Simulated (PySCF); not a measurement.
# C$_{2}$H$_{13}$BOSi$_{2}$: what the fields show

Input

```
{"job": {"kind": "uv", "xc": "CAM-B3LYP", "basis": "def2-SVPD", "nstates": 8, "ntriplets": 3}, "charge": 0, "multiplicity": 1}
C     -1.570780    -0.874896    -0.553178
O     -1.019389     0.241687     0.100919
Si    -1.225416     1.837968    -0.296635
B     -0.088422    -0.136231     1.412117
C      1.202142    -0.976033     0.903499
Si     2.193957    -0.233633    -0.520838
H     -2.151819    -1.456343     0.165655
H     -0.767126    -1.498788    -0.946379
H     -2.216503    -0.559095    -1.372588
H     -2.035669     1.769013    -1.517990
H     -1.983590     2.467859     0.779866
H      0.085354     2.413519    -0.550780
H     -0.833533    -0.748949     2.113203
H      0.186830     0.940495     1.844456
H      1.873699    -1.071014     1.760336
H      0.929011    -2.004079     0.644683
H      3.348174    -1.081321    -0.853933
H      1.378476    -0.136157    -1.750154
H      2.684803     1.115247    -0.216081
```

Launched as:

```sh
OMP_NUM_THREADS=1 python probes_run.py task.json out
```

Geometry: GFN2-xTB.

The calculation used CAM-B3LYP/def2-SVPD, SCF density, gas phase in PySCF 2.14.0.

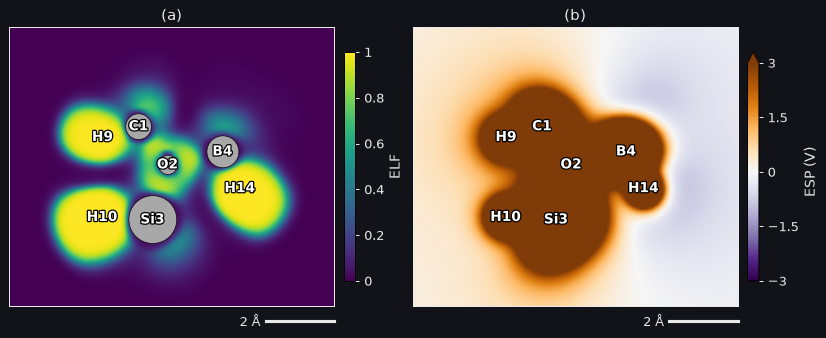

Figure 1. (a) ELF; (b) molecular electrostatic potential on the plane of atoms Si3, O2 and B4. Grey discs cover the atomic cores in the ELF map.

Q: What does the map show?

A: The section cuts through C, O, Si, B and H sites. C–O (1.41 Å): the ELF peaks at about 0.90 between the atoms, as expected for a shared but strongly polarised pair. B–O (1.65 Å): the ELF peaks at about 0.90 between the atoms; a polar covalent bond. Si–O (1.66 Å): the ELF peaks at about 0.90 between the atoms, as expected for a shared but strongly polarised pair. C–H (1.09 Å): the ELF climbs to about 1 towards the hydrogen, as it does in any bond to H: an ordinary covalent bond to hydrogen. B–H (1.19 Å): the ELF climbs to about 1 towards the hydrogen; an ordinary covalent bond to hydrogen. In this plane, outside the dense part of the molecule, the potential is most negative (−0.8 V) near H14.

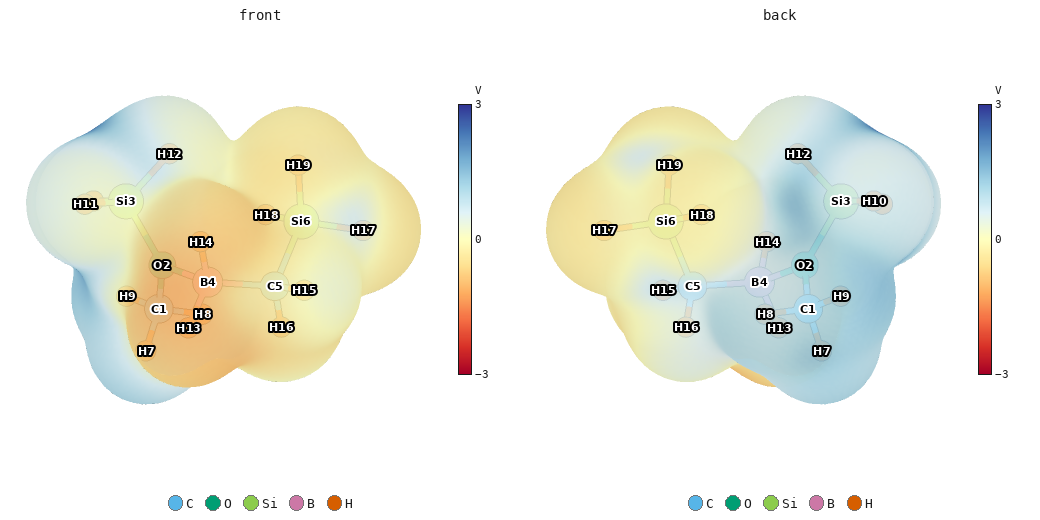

Figure 2. The molecular electrostatic potential painted on the density surface at 0.002 e/bohr³, seen from the front and from behind; red is negative and blue positive.

Q: Describe the electrostatic potential map.

A: The most negative region (about −1.1 V) lies over H13, the most positive (about +2.1 V) over Si3.

Q: How polar is the molecule by this calculation?

A: Its dipole moment is 3.72 D.

Timing: the TDDFT CAM-B3LYP/def2-SVPD run behind this (19 atoms in its input) took 2.4 min (wall time) on one thread of Intel Xeon at 2.5 GHz, with a peak memory of 1.1 GiB. The host was shared with other jobs.
